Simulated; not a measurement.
## Atomic calculation, with input and output: B²⁺

B²⁺ (Z = 5, 3 electrons) in the configuration [He] 2s1. Computed at this level: Dirac Kohn-Sham, relativistic LDA (MacDonald-Vosko exchange, VWN5 correlation), spin-unpolarised, spherical densities, finite nucleus (the in-house radial solver).

## Input file
```
Z 5
configuration [He] 2s1 2p0 3s0
relativity Dirac
functional lda_x_rel,vwn5
spin unpolarised
j_filling average
nucleus finite rms 2.406 fm
c 137.035999084
```

Energies in input and log are in hartree, lengths in bohr (the nuclear radius in fm).

Hardware: 1 CPU thread, shared host.

## Log
```
1s1/2   1   2.0000          -7.68244528
2s1/2   1   1.0000          -1.15136641
2p1/2   1   0.0000          -0.93782052
2p3/2   1   0.0000          -0.93756960
3s1/2   1   0.0000          -0.37729018
Etot -23.111837039883586
Ekin 22.983483385057635
Encl -50.69281681713417
Eh 7.523215429061929
Exc -2.925719036868977
err 1.7743516740101156e-11
it 13
```

## Orbitals

```tsv
orbital	occupation	energy (eV)	⟨r⟩ (bohr)	outer maximum (bohr)
1s	2	−209.050	0.3307	0.212
2s	1	−31.330	1.646	1.37
2p1/2	0	−25.519	1.588	1.25
2p3/2	0	−25.513	1.588	1.25
3s	0	−10.267	4.193	3.90
```

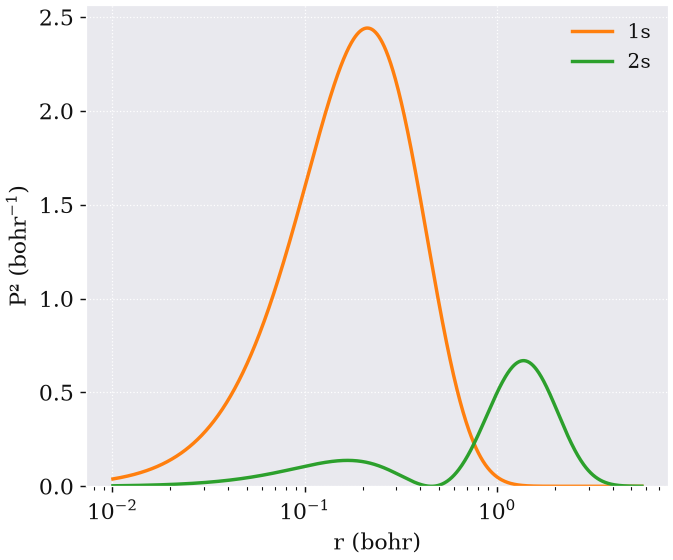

The radial probability densities P² (large components) of 2s and 1s. 1s: outer maximum at 0.212 bohr, ⟨r⟩ = 0.331 bohr, 0 nodes, eigenvalue −209.0 eV; 2s: outer maximum at 1.37 bohr, ⟨r⟩ = 1.65 bohr, 1 node, eigenvalue −31.3 eV.

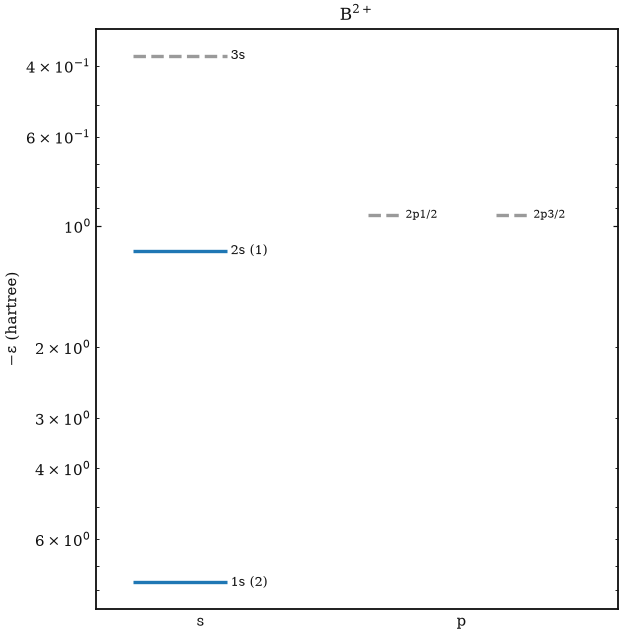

The occupied levels and a few empty ones, on a logarithmic scale of binding energy, are drawn by angular momentum (occupations in brackets, the lower j at the left of each column, empty levels dashed). The highest occupied level is 2s at −1.15 hartree. From the top down the occupied levels run 2s (−1.15 hartree), 1s (−7.68 hartree). The lowest empty level drawn is 2p1/2 at −0.938 hartree. Spin-orbit splittings: 2p 0.000251 hartree.

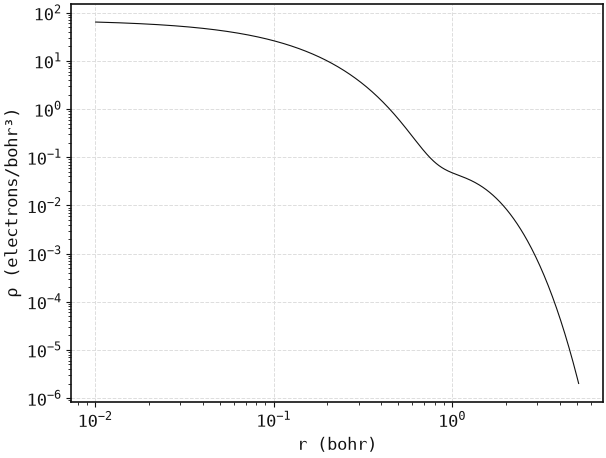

The electron density ρ(r) on a logarithmic scale. The density falls from 64 electrons/bohr³ at the inner end (r = 0.010 bohr) to 0.001 at r = 2.88 bohr, a common measure of the size of an atom or ion. The highest occupied orbital, 2s (⟨r⟩ = 1.65 bohr, −31.3 eV), is also the most diffuse and sets the fall-off far out: over the last part drawn ln ρ falls by 2.8 per bohr, against 2√(−2ε) = 3.0 for the pure exponential. The steps in the slope mark the shells; the radial density has its minima at 0.92 bohr.

## Results in brief

```
                       quantity               value
                        outcome           converged
                   total energy  −23.111837 hartree
                 kinetic energy   22.983483 hartree
        electron–nucleus energy  −50.692817 hartree
                 Hartree energy    7.523215 hartree
    exchange–correlation energy   −2.925719 hartree
radius at density 0.001 e/bohr³           2.88 bohr
                 SCF iterations                  13
```

Cost: the run behind this took 0.03 s of wall time on one thread (processor not recorded).
